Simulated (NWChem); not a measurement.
Energy and gradient calculation of Si2H3ClF

The run: energy and gradient calculation of Si2H3ClF, multiplicity 2, SMILES F[SiH][SiH2]Cl. Method and program: PBE0/def2-SVP, UKS (NWChem 7.3.0).

The geometry comes from this level: PBE0-D4/def2-TZVP.

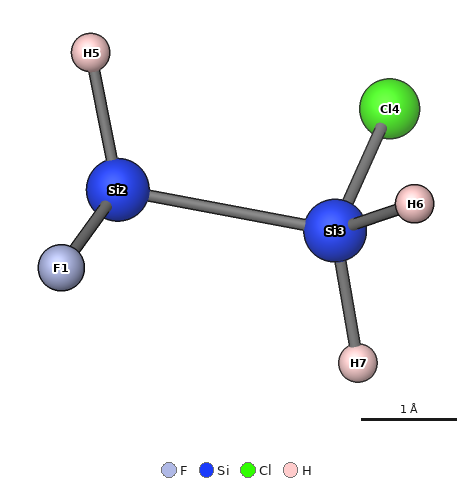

**Figure 1.** The input geometry (ball-and-stick view, seen at a tilt; atoms are numbered from 1 in the order of the input). Bond lengths as drawn: Cl–Si 2.06 Å, F–Si 1.61 Å, H–Si 1.48 to 1.49 Å and Si–Si 2.34 Å.

Input file
```python
from ase import Atoms
from ase.calculators.nwchem import NWChem

mol = Atoms(['F', 'Si', 'Si', 'Cl', 'H', 'H', 'H'], positions=[
    [-0.711100, -1.904300, 1.447600],
    [-0.864900, -1.133800, 0.042900],
    [0.757100, 0.544300, -0.177200],
    [0.253100, 1.504900, -1.930300],
    [-2.255700, -0.597500, -0.021700],
    [0.767100, 1.548800, 0.918100],
    [2.115800, -0.030600, -0.325200],
])

calc = NWChem(
    label='job',
    theory='dft',
    memory='2200 mb',
    basis='def2-SVP',
    basispar='spherical bse',
    dft={'xc': 'pbe0', 'mult': '2', 'grid': 'xfine', 'convergence': 'energy 1e-08', 'iterations': '100', 'mulliken': None},
)
mol.calc = calc

forces = mol.get_forces()
print("Total energy (eV):", round(mol.get_potential_energy(), 6))
print("forces (eV/A):")
for s, f in zip(mol.symbols, forces):
    print(f"{s:2s} {f[0]:10.5f} {f[1]:10.5f} {f[2]:10.5f}")
```

File job.nwi
```
title "job"

permanent_dir job

scratch_dir job

start job

geometry units angstrom nocenter noautosym noautoz
  F  -7.1109999999999995e-01 -1.9043000000000001e+00 1.4476000000000000e+00
  Si -8.6490000000000000e-01 -1.1337999999999999e+00 4.2900000000000001e-02
  Si 7.5710000000000000e-01 5.4430000000000001e-01 -1.7720000000000000e-01
  Cl 2.5309999999999999e-01 1.5048999999999999e+00 -1.9302999999999999e+00
  H  -2.2557000000000000e+00 -5.9750000000000003e-01 -2.1700000000000001e-02
  H  7.6710000000000000e-01 1.5488000000000000e+00 9.1810000000000003e-01
  H  2.1158000000000001e+00 -3.0599999999999999e-02 -3.2519999999999999e-01
end

memory 2200 mb

basis spherical bse noprint
   * library def2-SVP
end

dft
  xc pbe0
  mult 2
  grid xfine
  convergence energy 1e-08
  iterations 100
  mulliken
end

task dft gradient
```

Run on 1 thread of Intel Xeon (Granite Rapids), 16 GiB of memory available, shared host.

Run as:
```bash
export ASE_NWCHEM_COMMAND="nwchem PREFIX.nwi > PREFIX.nwo"
python run.py
```

What the program printed
```
Total energy (eV): -31020.342326
forces (eV/A):
F     0.11308   -0.43390    0.78527
Si   -0.02715    0.32699   -0.75750
Si   -0.01409   -0.10788    0.13843
Cl   -0.10521    0.13812   -0.28241
H    -0.10557    0.07441   -0.02910
H     0.00504    0.07389    0.12732
H     0.13395   -0.07168    0.01800
```

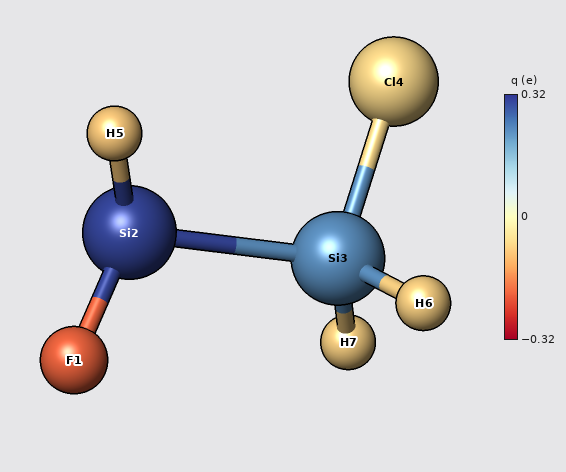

**Figure 2.** Löwdin charges, as the colour of each atom (ball-and-stick view, seen at a tilt; atoms are numbered from 1 in the order of the input). By element: F −0.20, Si +0.22 to +0.30, Cl −0.07 and H −0.09 to −0.08 e.

Results in brief

```tsv
quantity	value
outcome	converged
total energy	−1139.976563 hartree
basis functions	83
largest force	0.904 eV/Å
⟨S²⟩	0.753
dipole moment	0.25 D
wall time	36 s
peak memory	0.14 GiB
```
